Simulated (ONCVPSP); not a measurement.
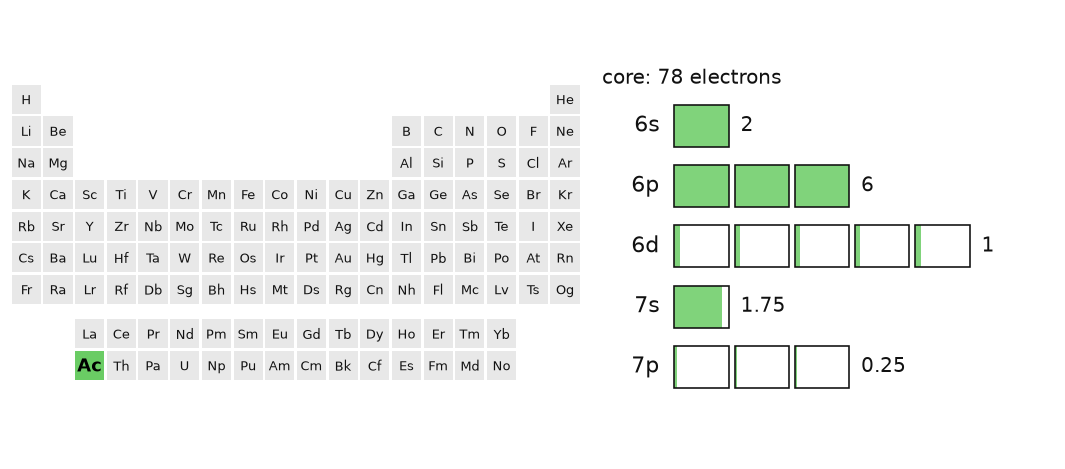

Left, the place of actinium in the periodic table; right, the valence shells of the reference configuration: a box for each of the 2l + 1 orbitals, shaded by the share of the shell that is filled, with the electron count at the right.

Ac: pseudopotential generation (part 1 of 2)

System: actinium (Ac, Z = 89), core [Xe] 4f14 5d10, reference valence 6s2 6p6 6d1 7s1.75 7p0.25, valence charge 11.
Method: ONCV potential, LDA (Perdew-Wang 92), fully relativistic, made with ONCVPSP 4.0.1.

## Input file
```
# ATOM AND REFERENCE CONFIGURATION
# atsym  z   nc   nv     iexc    psfile
  Ac 89.00   13    5  -001012      upf
#
#   n    l    f
    1    0    2.00
    2    0    2.00
    2    1    6.00
    3    0    2.00
    3    1    6.00
    3    2   10.00
    4    0    2.00
    4    1    6.00
    4    2   10.00
    4    3   14.00
    5    0    2.00
    5    1    6.00
    5    2   10.00
    6    0    2.00
    6    1    6.00
    6    2    1.00
    7    0    1.75
    7    1    0.25
#
# PSEUDOPOTENTIAL AND OPTIMIZATION
# lmax
    3
#
#   l,   rc,      ep,       ncon, nbas, qcut
    0    2.30    0.00    4    7    4.60
    1    3.55    0.00    4    9    3.70
    2    4.00    0.00    4    8    3.80
    3    2.30    0.25    5   10    4.70
#
# LOCAL POTENTIAL
# lloc, lpopt,  rc(5),   dvloc0
    3    5    2.30    0.00
#
# VANDERBILT-KLEINMAN-BYLANDER PROJECTORs
# l, nproj, debl
    0    2    1.00
    1    2    0.70
    2    2    3.40
    3    0    0.90
#
# MODEL CORE CHARGE
# icmod, fcfact, rcfact
    0    0.00    0.00
#
# LOG DERIVATIVE ANALYSIS
# epsh1, epsh2, depsh
   -3.00    5.00    0.02
#
# OUTPUT GRID
# rlmax, drl
    6.00    0.01
#
# TEST CONFIGURATIONS
# ncnf
    4
# nvcnf
#   n    l    f
    5
    6    0    2.00
    6    1    6.00
    6    2    1.00
    7    0    2.00
    7    1    0.00
#
    5
    6    0    2.00
    6    1    6.00
    6    2    1.00
    7    0    1.00
    7    1    0.00
#
    5
    6    0    2.00
    6    1    6.00
    6    2    1.00
    7    0    0.00
    7    1    0.00
#
    5
    6    0    2.00
    6    1    6.00
    6    2    1.00
    7    0    0.00
    7    1    1.00
#
```

Run as:
```bash
oncvpspr.x < Ac.dat > Ac.out
```

## Output (extracts)
```
ONCVPSP  (Optimized Norm-Conservinng Vanderbilt PSeudopotential)
relativistic version 4.0.1

#   n    l    f        energy (Ha)
    1    0    2.00    -3.9252414D+03
    2    0    2.00    -7.2389985D+02
    2    1    6.00    -5.7796333D+02    -6.9732709D+02
    3    0    2.00    -1.8046607D+02
    3    1    6.00    -1.4115130D+02    -1.6840339D+02
    3    2   10.00    -1.1617555D+02    -1.2179909D+02
    4    0    2.00    -4.4803887D+01
    4    1    6.00    -3.2442905D+01    -3.9433663D+01
    4    2   10.00    -2.2520768D+01    -2.3816288D+01
    4    3   14.00    -1.0877481D+01    -1.1203814D+01
    5    0    2.00    -9.6269382D+00
    5    1    6.00    -6.0231886D+00    -7.6021464D+00
    5    2   10.00    -2.8499701D+00    -3.0779593D+00
    6    0    2.00    -1.5033719D+00
    6    1    6.00    -6.9097483D-01    -9.4089800D-01
    6    2    1.00    -9.0553982D-02    -1.0493145D-01
    7    0    1.75    -1.5747595D-01
    7    1    0.25    -4.7526428D-02    -6.7014592D-02

Reference configufation results
  iterations    25
  all-electron total energy (Ha)   -2.57728765D+04

Begin loop to  construct optimized pseudo wave functions
and semi-local pseudopoentials for all angular momenta

Calculating optimized projector #   1

 for l=   0

    Fraction of norm inside rc  0.908800
    Optimizing pswf for qcut=   4.60 a_B^-1,  ecut=  10.60 Ha
    Residual kinetic energy error=  8.87D-05 Ha

    Energy error per electron        Cutoff
         Ha          eV             Ha
         0.01000     0.27211        6.73
         0.00100     0.02721        8.70
         0.00010     0.00272       11.22
         0.00001     0.00027       22.78

Calculating optimized projector #   2

 for l=   0

    Fraction of norm inside rc  0.058979
    Optimizing pswf for qcut=   4.60 a_B^-1,  ecut=  10.60 Ha
    Residual kinetic energy error=  6.31D-05 Ha

    Energy error per electron        Cutoff
         Ha          eV             Ha
         0.01000     0.27211        5.49
         0.00100     0.02721        8.21
         0.00010     0.00272       10.35
         0.00001     0.00027       17.74

Calculating optimized projector #   1

 for l=   1

    Fraction of norm inside rc  0.968118
    Optimizing pswf for qcut=   3.70 a_B^-1,  ecut=   6.84 Ha
    Residual kinetic energy error=  3.73D-08 Ha

    Energy error per electron        Cutoff
         Ha          eV             Ha
         0.01000     0.27211        2.90
         0.00100     0.02721        3.90
         0.00010     0.00272        4.76
         0.00001     0.00027        5.45

Calculating optimized projector #   2

 for l=   1

    Fraction of norm inside rc  0.067434
    Optimizing pswf for qcut=   3.70 a_B^-1,  ecut=   6.84 Ha
    Residual kinetic energy error=  2.64D-07 Ha

    Energy error per electron        Cutoff
         Ha          eV             Ha
         0.01000     0.27211        1.93
         0.00100     0.02721        3.03
         0.00010     0.00272        3.85
         0.00001     0.00027        4.69

Calculating optimized projector #   1

 for l=   1

    Fraction of norm inside rc  0.989045
    Optimizing pswf for qcut=   3.70 a_B^-1,  ecut=   6.84 Ha
    Residual kinetic energy error=  1.40D-06 Ha

    Energy error per electron        Cutoff
         Ha          eV             Ha
         0.01000     0.27211        3.57
         0.00100     0.02721        4.66
         0.00010     0.00272        5.46
         0.00001     0.00027        6.46

Calculating optimized projector #   2

 for l=   1

    Fraction of norm inside rc  0.126190
    Optimizing pswf for qcut=   3.70 a_B^-1,  ecut=   6.84 Ha
    Residual kinetic energy error=  2.93D-07 Ha

    Energy error per electron        Cutoff
         Ha          eV             Ha
         0.01000     0.27211        2.61
         0.00100     0.02721        3.91
         0.00010     0.00272        4.91
         0.00001     0.00027        5.78

   Wellstate for l =  2  n = 11 kap= -3
     eigenvalue =   3.3094
     asymptotic potential =   3.8094
     half-point radius =  6.9120

Calculating optimized projector #   1

 for l=   2

    Fraction of norm inside rc  0.675762
    Optimizing pswf for qcut=   3.81 a_B^-1,  ecut=   7.24 Ha
    Residual kinetic energy error=  2.51D-08 Ha

    Energy error per electron        Cutoff
         Ha          eV             Ha
         0.01000     0.27211        2.56
         0.00100     0.02721        3.72
         0.00010     0.00272        4.74
         0.00001     0.00027        5.54

Calculating optimized projector #   2

 for l=   2

    Fraction of norm inside rc  0.194394
    Optimizing pswf for qcut=   3.81 a_B^-1,  ecut=   7.24 Ha
    Residual kinetic energy error=  1.11D-04 Ha

    Energy error per electron        Cutoff
         Ha          eV             Ha
         0.01000     0.27211        5.17
         0.00100     0.02721        5.86
         0.00010     0.00272        8.06
         0.00001     0.00027       18.21

   Wellstate for l =  2  n = 11 kap=  2
     eigenvalue =   3.2951

Calculating optimized projector #   1

 for l=   2

    Fraction of norm inside rc  0.723798
    Optimizing pswf for qcut=   3.81 a_B^-1,  ecut=   7.24 Ha
    Residual kinetic energy error=  5.54D-08 Ha

    Energy error per electron        Cutoff
         Ha          eV             Ha
         0.01000     0.27211        2.81
         0.00100     0.02721        3.97
         0.00010     0.00272        4.95
         0.00001     0.00027        5.79

Calculating optimized projector #   2

 for l=   2

    Fraction of norm inside rc  0.198079
    Optimizing pswf for qcut=   3.81 a_B^-1,  ecut=   7.24 Ha
    Residual kinetic energy error=  1.37D-04 Ha

    Energy error per electron        Cutoff
         Ha          eV             Ha
         0.01000     0.27211        5.13
         0.00100     0.02721        5.72
         0.00010     0.00272        9.34
         0.00001     0.00027       18.67

WARNING wellstate: localized bound state found for n= 5 l= 3
WARNING this state with energy -0.00578427
WARNING will be used for the first projector

Calculating optimized projector #   1

 for l=   3

    Fraction of norm inside rc  0.653863
    Optimizing pswf for qcut=   4.69 a_B^-1,  ecut=  11.02 Ha
    Residual kinetic energy error=  5.89D-02 Ha

    Energy error per electron        Cutoff
         Ha          eV             Ha
         0.01000     0.27211       34.75
         0.00100     0.02721       75.51
         0.00010     0.00272       96.89

   Wellstate for l =  3  n =  5 kap=  3
     eigenvalue =   0.2500

Calculating optimized projector #   1

 for l=   3

    Fraction of norm inside rc  0.698113
    Optimizing pswf for qcut=   4.69 a_B^-1,  ecut=  11.02 Ha
    Residual kinetic energy error=  6.73D-02 Ha

    Energy error per electron        Cutoff
         Ha          eV             Ha
         0.01000     0.27211       42.12
         0.00100     0.02721       75.70
         0.00010     0.00272       83.83
         0.00001     0.00027      144.80

Construct Vanderbilt / Kleinmman-Bylander projectors

B matrix Hermiticity error, ll=  0  kap= -1
   1   2    1.1591D-04

  Orthonormal projector coefficients  7.1442E+00 -5.2388E+00

B matrix Hermiticity error, ll=  1  kap= -2
   1   2    2.6870D-05

  Orthonormal projector coefficients -1.5045E+01  5.1976E+00

B matrix Hermiticity error, ll=  1  kap=  1
   1   2    4.7118D-05

  Orthonormal projector coefficients -5.4358E+00  5.2599E+00

B matrix Hermiticity error, ll=  2  kap= -3
   1   2    1.2438D-04

  Orthonormal projector coefficients -4.0607E+01  4.6591E+00

B matrix Hermiticity error, ll=  2  kap=  2
   1   2    1.3460D-04

  Orthonormal projector coefficients -1.0490E+01  4.6337E+00

 Orthonormal scalar projector coefficients, l =  1
 -1.1804E+01  5.2036E+00 -3.4290E-02  1.0819E-02

 Orthonormal spin-orbit projector coefficients, l =  1
 -6.5465E+00  3.7931E-01 -3.7757E-01  9.7211E-02

 Orthonormal scalar projector coefficients, l =  2
 -2.8545E+01  4.6447E+00 -1.1367E-02  3.9176E-04

 Orthonormal spin-orbit projector coefficients, l =  2
 -1.2071E+01  4.5029E-02 -2.7498E-02  1.7556E-02

 Orthonormal scalar projector coefficients, l =  3

 Orthonormal spin-orbit projector coefficients, l =  3

Pseudoatom total energy  -30.041945

Diagnostic tests using Vanderbilt-Kleinman-Bylander pseudopotentials
  relativistic with J = L +/- 1/2 projectors

   l  kap   rcore       rmatch      e in        delta e    norm test   slope test

   0  -1   2.3110872   2.3812568  -1.5033719  -0.0000007   1.0002228   1.0002220
   0  -1   2.3110872   2.3812568  -0.1574759   0.0000017   0.9999976   0.9999956

   1  -2   3.5552566   3.6632018  -0.6909748  -0.0000005   1.0001025   1.0001004
   1   1   3.5552566   3.6632018  -0.9408980  -0.0000001   1.0001207   1.0001142
   1  -2   3.5552566   3.6632018  -0.0475264   0.0000001   1.0000069   1.0000068
   1   1   3.5552566   3.6632018  -0.0670146   0.0000006   1.0000105   1.0000098

   2  -3   4.0071035   4.1287678  -0.0905540  -0.0000001   0.9999931   0.9999993
   2   2   4.0071035   4.1287678  -0.1049314  -0.0000017   1.0001100   1.0000928
   2  -3   4.0071035   4.1287678   3.3094460   0.0000272   1.0002709   1.0002709
   2   2   4.0071035   4.1287678   3.2945924   0.0000239   1.0003070   1.0003070

   3  -4   2.3110872   2.3812568  -0.0057843  -0.0062954   1.0006492   0.9638077
   3   3   2.3110872   2.3812568  -0.0210150   0.0089354   0.9960801   1.0446633

Diagnostic tests using Vanderbilt-Kleinman-Bylander pseudopotentials
  relativistic with scalar and spin-orbit non-local projectors

   l  kap   rcore       rmatch      e in        delta e    norm test   slope test

   0  -1   2.3110872   2.3812568  -1.5033719  -0.0000007   1.0002228   1.0002220
   0  -1   2.3110872   2.3812568  -0.1574759   0.0000017   0.9999976   0.9999956

   1  -2   3.5552566   3.6632018  -0.6909748  -0.0042319   1.0074112   1.0031087
   1   1   3.5552566   3.6632018  -0.9408980  -0.0048634   1.0076346   1.0043022
   1  -2   3.5552566   3.6632018  -0.0475264  -0.0002315   0.9948174   1.0024320
   1   1   3.5552566   3.6632018  -0.0670146  -0.0001859   0.9979204   1.0035958

   2  -3   4.0071035   4.1287678  -0.0905540   0.0018010   0.9954456   1.0159461
   2   2   4.0071035   4.1287678  -0.1049314   0.0020968   0.9942462   1.0129630
   2  -3   4.0071035   4.1287678   3.3094460   0.0030911   0.9987098   0.9987098
   2   2   4.0071035   4.1287678   3.2945924   0.0034088   0.9987570   0.9987570

   3  -4   2.3110872   2.3812568  -0.0057843  -0.0062954   1.0006492   0.9638077
   3   3   2.3110872   2.3812568  -0.0210150   0.0089354   0.9960801   1.0446633

Ghost test for J = L + 1/2

 Testing for bound ghosts
   n   l    E NL Schr. Eq   E Basis Diag.   E Cutoff

       0                      -19.338951     35.58  WARNING - GHOST(-)
   1   0       -1.503373       -1.483207     35.58
   2   0       -0.157474       -0.128796     35.58

       1                       -8.928184     31.55  WARNING - GHOST(-)
   2   1       -0.690975       -0.678516     31.55
   3   1       -0.047526       -0.036439     31.55

       2                      -11.603838     21.47  WARNING - GHOST(-)
   3   2       -0.090554       -0.086229     21.47

 Testing for highly-localized positive-energy ghosts
       l    <radius>/rc     E Basis Diag.   E Cutoff

       0        0.431727        0.230725     35.58  WARNING - GHOST(+)

       2        0.705188       10.742985     21.47  WARNING - GHOST(+)

Ghost test for J = L - 1/2

 Testing for bound ghosts
   n   l    E NL Schr. Eq   E Basis Diag.   E Cutoff

       0                      -19.338951     35.58  WARNING - GHOST(-)
   1   0       -1.503373       -1.483207     35.58
   2   0       -0.157474       -0.128796     35.58

       1                       -6.281468     31.55  WARNING - GHOST(-)
   2   1       -0.940898       -0.924026     31.55
   3   1       -0.067014       -0.060668     31.55

   3   2       -0.104933       -0.103234     21.47

 Testing for highly-localized positive-energy ghosts
       l    <radius>/rc     E Basis Diag.   E Cutoff

       0        0.431727        0.230725     35.58  WARNING - GHOST(+)

       2        0.994603        0.780913     21.47  WARNING - GHOST(+)

Test configuration 0

   n   l kap    f        eae           eps        diff
   1   0  -1  2.0000-3925.24141493
   2   0  -1  2.0000 -723.89984771
   2   1  -2  4.0000 -577.96332779
   2   1   1  2.0000 -697.32708874
   3   0  -1  2.0000 -180.46607333
   3   1  -2  4.0000 -141.15129594
   3   1   1  2.0000 -168.40338842
   3   2  -3  6.0000 -116.17554510
   3   2   2  4.0000 -121.79908680
   4   0  -1  2.0000  -44.80388687
   4   1  -2  4.0000  -32.44290509
   4   1   1  2.0000  -39.43366330
   4   2  -3  6.0000  -22.52076761
   4   2   2  4.0000  -23.81628798
   4   3  -4  8.0000  -10.87748089
   4   3   3  6.0000  -11.20381408
   5   0  -1  2.0000   -9.62693822
   5   1  -2  4.0000   -6.02318862
   5   1   1  2.0000   -7.60214636
   5   2  -3  6.0000   -2.84997010
   5   2   2  4.0000   -3.07795934
   6   0  -1  2.0000   -1.50337195   -1.50337266   -7.14E-07
   6   1  -2  4.0000   -0.69097483   -0.69097534   -5.12E-07
   6   1   1  2.0000   -0.94089800   -0.94089806   -5.66E-08
   6   2  -3  0.6000   -0.09055398   -0.09055406   -7.98E-08
   6   2   2  0.4000   -0.10493145   -0.10493312   -1.67E-06
   7   0  -1  1.7500   -0.15747595   -0.15747425    1.69E-06
   7   1  -2  0.1667   -0.04752643   -0.04752631    1.22E-07
   7   1   1  0.0833   -0.06701459   -0.06701400    5.95E-07

    Total energies and differences
      AE_ref= -2.57728765E+04  AE_tst= -2.57728765E+04  dif=  0.00E+00
      PS_ref= -3.00419450E+01  PS_tst= -3.00419450E+01  dif=  1.42E-14
      PSP excitation error= -1.42E-14

Test configuration 1

   n   l kap    f        eae           eps        diff
   1   0  -1  2.0000-3925.22903443
   2   0  -1  2.0000 -723.88754270
   2   1  -2  4.0000 -577.95103072
   2   1   1  2.0000 -697.31478868
   3   0  -1  2.0000 -180.45374990
   3   1  -2  4.0000 -141.13897357
   3   1   1  2.0000 -168.39106729
   3   2  -3  6.0000 -116.16322685
   3   2   2  4.0000 -121.78676960
   4   0  -1  2.0000  -44.79156108
   4   1  -2  4.0000  -32.43058212
   4   1   1  2.0000  -39.42133830
   4   2  -3  6.0000  -22.50844684
   4   2   2  4.0000  -23.80396650
   4   3  -4  8.0000  -10.86515970
   4   3   3  6.0000  -11.19149251
   5   0  -1  2.0000   -9.61465607
   5   1  -2  4.0000   -6.01093000
   5   1   1  2.0000   -7.58987103
   5   2  -3  6.0000   -2.83774965
   5   2   2  4.0000   -3.06573154
   6   0  -1  2.0000   -1.49130992   -1.49138202   -7.21E-05
   6   1  -2  4.0000   -0.67930775   -0.67935965   -5.19E-05
   6   1   1  2.0000   -0.92897659   -0.92903853   -6.19E-05
   6   2  -3  0.6000   -0.08170234   -0.08171370   -1.14E-05
   6   2   2  0.4000   -0.09575072   -0.09576686   -1.61E-05
   7   0  -1  2.0000   -0.15009185   -0.15009543   -3.58E-06
   7   1  -2  0.0000   -0.04148384   -0.04148384    0.00E+00
   7   1   1  0.0000   -0.06069977   -0.06069977    0.00E+00

    Total energies and differences
      AE_ref= -2.57728765E+04  AE_tst= -2.57729022E+04  dif= -2.57E-02
      PS_ref= -3.00419450E+01  PS_tst= -3.00676402E+01  dif= -2.57E-02
      PSP excitation error=  1.08E-06

Test configuration 2

   n   l kap    f        eae           eps        diff
   1   0  -1  2.0000-3925.44627124
   2   0  -1  2.0000 -724.10407164
   2   1  -2  4.0000 -578.16753921
   2   1   1  2.0000 -697.53137015
   3   0  -1  2.0000 -180.67026117
   3   1  -2  4.0000 -141.35547956
   3   1   1  2.0000 -168.60757968
   3   2  -3  6.0000 -116.37970079
   3   2   2  4.0000 -122.00324168
   4   0  -1  2.0000  -45.00802405
   4   1  -2  4.0000  -32.64702265
   4   1   1  2.0000  -39.63779938
   4   2  -3  6.0000  -22.72486837
   4   2   2  4.0000  -24.02039499
   4   3  -4  8.0000  -11.08157877
   4   3   3  6.0000  -11.40791504
   5   0  -1  2.0000   -9.83076386
   5   1  -2  4.0000   -6.22687787
   5   1   1  2.0000   -7.80593370
   5   2  -3  6.0000   -3.05341599
   5   2   2  4.0000   -3.28145403
   6   0  -1  2.0000   -1.70568356   -1.70560121    8.24E-05
   6   1  -2  4.0000   -0.89155042   -0.89146364    8.68E-05
   6   1   1  2.0000   -1.14258665   -1.14250841    7.82E-05
   6   2  -3  0.6000   -0.27348292   -0.27336584    1.17E-04
   6   2   2  0.4000   -0.29044692   -0.29032722    1.20E-04
   7   0  -1  1.0000   -0.32749531   -0.32746501    3.03E-05
   7   1  -2  0.0000   -0.18636500   -0.18636500    0.00E+00
   7   1   1  0.0000   -0.21743920   -0.21743920    0.00E+00

    Total energies and differences
      AE_ref= -2.57728765E+04  AE_tst= -2.57726652E+04  dif=  2.11E-01
      PS_ref= -3.00419450E+01  PS_tst= -2.98306507E+01  dif=  2.11E-01
      PSP excitation error=  1.37E-05

Test configuration 3
```

(Continued in part 2.) Outcome of the run: generated, with a ghost state.

The ONCVPSP run behind this took 9.7 s on one thread (processor not recorded).
